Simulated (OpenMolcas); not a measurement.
# C5H8 (1,4-pentadiene), step by step

Aim: a single-point energy (HF/ANO-RCC-MB), then the vertical excitations (CASSCF(4,4)/ANO-RCC-VDZ), then the vertical excitations (CASPT2(4,4)/ANO-RCC-VDZ) of C5H8 (1,4-pentadiene). 

The results are computed with OpenMolcas 26.06.

### Step 1. The system as given

C5H8: 13 atoms, total charge 0, spin state singlet. SMILES: `C=CCC=C`. The shape is that of a GFN2-xTB optimisation. This is one conformer, not always the lowest.

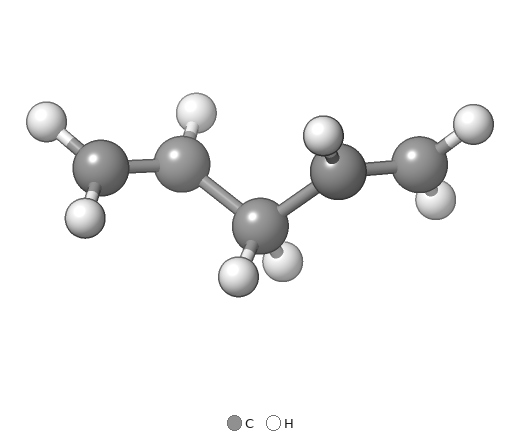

The structure, seen from a chosen angle (carbon grey, hydrogen white).

### Step 2. The energy at HF/ANO-RCC-MB (DKH2) (run 1)

The input, step1.inp:

```
>>> EXPORT MOLCAS_PRINT=2

&GATEWAY
  Coord
  13
  angstrom
  C       -0.906290       1.599370      -1.456390
  C        0.033190       0.869740      -0.885910
  C       -0.163690      -0.529690      -0.383450
  C        0.054360      -0.579240       1.099200
  C        1.008250      -1.271090       1.692140
  H       -1.901840       1.217590      -1.615080
  H       -0.721900       2.603810      -1.797240
  H        1.025800       1.273180      -0.733350
  H       -1.179730      -0.860330      -0.615570
  H        0.544730      -1.198740      -0.878890
  H       -0.630350       0.023410       1.681230
  H        1.703780      -1.874920       1.131590
  H        1.133690      -1.273090       2.761710
  Basis=ANO-RCC-MB
  Group=NoSym

&SEWARD

&SCF
  PrOrbitals=0
```

On the command line:

```console
export MOLCAS_MEM=1860
pymolcas step1.inp > step1.log
```

Output (excerpt; [...] marks lines left out):

```text
--- Start Module: gateway ---
[...]
--- Stop Module: gateway /rc=_RC_ALL_IS_WELL_ ---
--- Start Module: seward ---
[...]
      Basis functions           33
--- Stop Module: seward /rc=_RC_ALL_IS_WELL_ ---
[...]
--- Start Module: scf ---
[...]
       Convergence after  10 Iterations
[...]
::    Total SCF energy                               -193.7729754274
[...]
      Total spin, S                                     0.0000000000
[...]
      Total electronic charge=   38.000000
      Total            charge=   -0.000000
[...]
      Dipole Moment (debye):
      Origin of the operator (angstrom)=    0.0042    0.0144    0.0106
                   X= -1.6064E-02               Y= -5.8823E-02               Z= -4.1374E-02           Total=  7.3689E-02
      Quadrupole Moment (debye*angstrom):
[...]
--- Stop Module: scf /rc=_RC_ALL_IS_WELL_ ---
[...]
```

It took 4.5 s on 1 thread of Arm Neoverse V1, shared host; peak memory 0.39 GiB.

### Step 3. The vertical excitations at CASSCF(4,4)/ANO-RCC-VDZ (DKH2, 3 states averaged) (run 2)

The input, step2.inp:

```
* C5H8 CASSCF

&GATEWAY
  Coord
  13
  angstrom
  C       -0.906290       1.599370      -1.456390
  C        0.033190       0.869740      -0.885910
  C       -0.163690      -0.529690      -0.383450
  C        0.054360      -0.579240       1.099200
  C        1.008250      -1.271090       1.692140
  H       -1.901840       1.217590      -1.615080
  H       -0.721900       2.603810      -1.797240
  H        1.025800       1.273180      -0.733350
  H       -1.179730      -0.860330      -0.615570
  H        0.544730      -1.198740      -0.878890
  H       -0.630350       0.023410       1.681230
  H        1.703780      -1.874920       1.131590
  H        1.133690      -1.273090       2.761710
  Basis = ANO-RCC-MB
  Group = NoSym

&SEWARD

&RASSCF
  FileOrb = $CurrDir/step1.ScfOrb
  Spin = 1
  Nactel = 4 0 0
  Inactive = 17
  Ras2 = 4
  CIRoot = 3 3 1
  OrbListing = Nothing
>>> COPY $Project.RunFile RUNFIL1
>>> COPY $Project.RasOrb INPORB

&GATEWAY
  Coord
  13
  angstrom
  C       -0.906290       1.599370      -1.456390
  C        0.033190       0.869740      -0.885910
  C       -0.163690      -0.529690      -0.383450
  C        0.054360      -0.579240       1.099200
  C        1.008250      -1.271090       1.692140
  H       -1.901840       1.217590      -1.615080
  H       -0.721900       2.603810      -1.797240
  H        1.025800       1.273180      -0.733350
  H       -1.179730      -0.860330      -0.615570
  H        0.544730      -1.198740      -0.878890
  H       -0.630350       0.023410       1.681230
  H        1.703780      -1.874920       1.131590
  H        1.133690      -1.273090       2.761710
  Basis = ANO-RCC-VDZ
  Group = NoSym

&SEWARD
>>> COPY $Project.RunFile RUNFIL2

&EXPBAS

&RASSCF
  FileOrb = $Project.ExpOrb
  Spin = 1
  Nactel = 4 0 0
  Inactive = 17
  Ras2 = 4
  CIRoot = 3 3 1
  OrbListing = Nothing
```

On the command line:

```console
export MOLCAS_MEM=1860
pymolcas step2.inp > step2.log
```

Output (excerpt; [...] marks lines left out):

```text
--- Start Module: gateway ---
[...]
--- Stop Module: gateway /rc=_RC_ALL_IS_WELL_ ---
[...]
      Basis functions           33
[...]
      Number of active orbitals                  4
[...]
      Spin quantum number                      0.0
[...]
      Active orbitals                            4
[...]
      Number of CSFs                            20
[...]
      Number of root(s) required                 3
[...]
      Convergence after 12 iterations
[...]
      printout of CI-coefficients larger than  0.05 for root  1
      energy=    -193.838976
      conf/sym  1111     Coeff  Weight
             1  2200  -0.94406 0.89124
             3  2u0d   0.10297 0.01060
             4  u2d0  -0.05691 0.00324
             6  2020   0.11434 0.01307
             8  2002   0.10314 0.01064
            10  udud   0.21756 0.04733
[...]
      Natural orbitals and occupation numbers for root  1
      sym 1:   1.905760   1.899561   0.101911   0.092767
      Natural orbitals and occupation numbers for root  2
      sym 1:   1.350637   1.078021   0.923566   0.647776
      Natural orbitals and occupation numbers for root  3
      sym 1:   1.866414   1.074162   0.926543   0.132881
      ************************************************************************************************************************
      *                                                    Final results                                                     *
[...]
::    RASSCF root number  1 Total energy:   -193.83897561
::    RASSCF root number  2 Total energy:   -193.47700760
::    RASSCF root number  3 Total energy:   -193.38834309
[...]
      Basis functions           61
[...]
      Convergence after 14 iterations
[...]
      Natural orbitals and occupation numbers for root  1
      sym 1:   1.918442   1.912781   0.088751   0.080026
      Natural orbitals and occupation numbers for root  2
      sym 1:   1.469955   1.111631   0.900638   0.517777
      Natural orbitals and occupation numbers for root  3
      sym 1:   1.906359   1.048497   0.952464   0.092680
      ************************************************************************************************************************
      *                                                    Final results                                                     *
[...]
::    RASSCF root number  1 Total energy:   -194.03385480
::    RASSCF root number  2 Total energy:   -193.70807356
::    RASSCF root number  3 Total energy:   -193.65866985
[...]
```

It took 13 s on 1 thread of Arm Neoverse V1, shared host; peak memory 0.41 GiB.

The roots found:

| excited state | energy (eV) |
| --- | --- |
| 1 | 8.865 |
| 2 | 10.209 |

### Step 4. The vertical excitations at CASPT2(4,4)/ANO-RCC-VDZ (DKH2, ipea shift 0.25 Eh, pt2 variant MS, 3 states averaged) (run 3)

The input, step3.inp:

```
&GATEWAY
 Coord
 13
 angstrom
 C       -0.906290       1.599370      -1.456390
 C        0.033190       0.869740      -0.885910
 C       -0.163690      -0.529690      -0.383450
 C        0.054360      -0.579240       1.099200
 C        1.008250      -1.271090       1.692140
 H       -1.901840       1.217590      -1.615080
 H       -0.721900       2.603810      -1.797240
 H        1.025800       1.273180      -0.733350
 H       -1.179730      -0.860330      -0.615570
 H        0.544730      -1.198740      -0.878890
 H       -0.630350       0.023410       1.681230
 H        1.703780      -1.874920       1.131590
 H        1.133690      -1.273090       2.761710
 Basis
 ANO-RCC-VDZ
 Group
 NoSym

&SEWARD

&RASSCF
 FileOrb
 $CurrDir/step2.RasOrb
 Spin
 1
 Nactel
 4 0 0
 Inactive
 17
 Ras2
 4
 CIRoot
 3 3 1
 OrbListing
 Nothing

&CASPT2
 Multistate
 all
 Imaginary
 0.2

&RASSI
 NrOfJobIphs
 1 all
 IphNames
 JOBMIX
 EJob
```

On the command line:

```console
export MOLCAS_MEM=1860
pymolcas step3.inp > step3.log
```

Output (excerpt; [...] marks lines left out):

```text
[...]
      Basis functions           61
[...]
      Number of active orbitals                  4
[...]
      Spin quantum number                      0.0
[...]
      Active orbitals                            4
[...]
      Number of CSFs                            20
[...]
      Number of root(s) required                 3
[...]
      Convergence after  4 iterations
[...]
      printout of CI-coefficients larger than  0.05 for root  1
      energy=    -194.033855
      conf/sym  1111     Coeff  Weight
             1  2200  -0.94638 0.89564
             3  2u0d   0.11768 0.01385
             4  u2d0  -0.08721 0.00761
             6  2020   0.10792 0.01165
             8  2002   0.09355 0.00875
            10  udud   0.20530 0.04215
[...]
      Natural orbitals and occupation numbers for root  1
      sym 1:   1.918441   1.912780   0.088752   0.080027
      Natural orbitals and occupation numbers for root  2
      sym 1:   1.469949   1.111629   0.900639   0.517783
      Natural orbitals and occupation numbers for root  3
      sym 1:   1.906357   1.048499   0.952462   0.092682
      ************************************************************************************************************************
      *                                                    Final results                                                     *
[...]
::    RASSCF root number  1 Total energy:   -194.03385507
::    RASSCF root number  2 Total energy:   -193.70807385
[...]
      Total electronic charge=   38.000000
      Total            charge=   -0.000000
[...]
      Dipole Moment (debye):
      Origin of the operator (angstrom)=    0.0042    0.0144    0.0106
                   X= -1.3206E-02               Y= -3.6738E-02               Z= -3.0392E-02           Total=  4.9474E-02
      Quadrupole Moment (debye*angstrom):
[...]
::    MS-CASPT2 Root  3     Total energy:   -194.09468484
[...]
::    RASSI State    1     Total energy:    -194.43309681873740
::    RASSI State    2     Total energy:    -194.12821180709267
::    RASSI State    3     Total energy:    -194.09468483756712
[...]
  SPIN-FREE ENERGIES:
  (Shifted by EMIN (a.u.) =       -194.4330968187)
 SF State       Relative EMIN(au)   Rel lowest level(eV)    D:o, cm**(-1)
     1             0.0000000000        0.0000000000              0.0000
     2             0.3048850116        8.2963438125          66914.5255
     3             0.3384119812        9.2086591299          74272.8448
[...]
```

Wall time 8.1 s (1 thread of Arm Neoverse V1, shared host); peak memory 0.41 GiB.

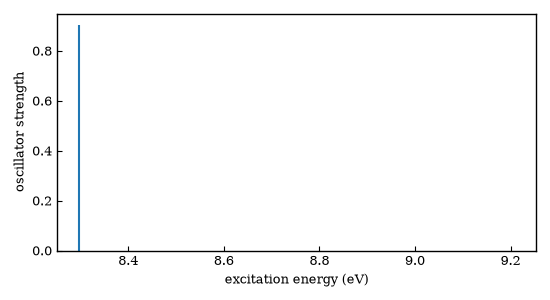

Vertical excitations as sticks.

The roots found:

| excited state | energy (eV) | strength |
| --- | --- | --- |
| 1 | 8.296 | 0.9045 |
| 2 | 9.209 | 0.0000 |

### Step 5. Results

| quantity | value |
| --- | --- |
| run 1, HF/ANO-RCC-MB: total energy | -193.77298 Eh |
| run 1, HF/ANO-RCC-MB: dipole moment | 0.07 D |
| run 1, HF/ANO-RCC-MB: HOMO energy | -11.33 eV |
| run 1, HF/ANO-RCC-MB: LUMO energy | 4.48 eV |
| run 1, HF/ANO-RCC-MB: HOMO–LUMO gap | 15.81 eV |
| run 2, CASSCF(4,4)/ANO-RCC-VDZ: energy of the lowest of 3 roots | -194.03385 Eh |
| run 2, CASSCF(4,4)/ANO-RCC-VDZ: dipole moment (CASSCF density) | 0.13 D |
| run 2, CASSCF(4,4)/ANO-RCC-VDZ: lowest excitation energy within this active space | 8.86 eV |
| run 3, CASPT2(4,4)/ANO-RCC-VDZ: energy of the lowest of 3 roots | -194.43310 Eh |
| run 3, CASPT2(4,4)/ANO-RCC-VDZ: dipole moment (CASSCF density) | 0.13 D |
| run 3, CASPT2(4,4)/ANO-RCC-VDZ: lowest excitation energy within this active space | 8.30 eV |

What this shows: Mulliken charges (run 1, HF/ANO-RCC-MB) run from -0.34 on C1 to +0.17 on H10. The orbitals (run 2, CASSCF(4,4)/ANO-RCC-VDZ) are averaged over several states, so each root lies above its own optimum (it can stand above Hartree-Fock), and forces and dipoles share that bias. The basis has no diffuse functions, so Rydberg states are missing or pushed up, and the true lowest state may lie lower. The orbitals (run 3, CASPT2(4,4)/ANO-RCC-VDZ) are averaged over several states, so each root lies above its own optimum (it can stand above Hartree-Fock), and forces and dipoles share that bias. The brightest of the 2 transitions from the ground state lies at 8.30 eV (149 nm, f = 0.905).
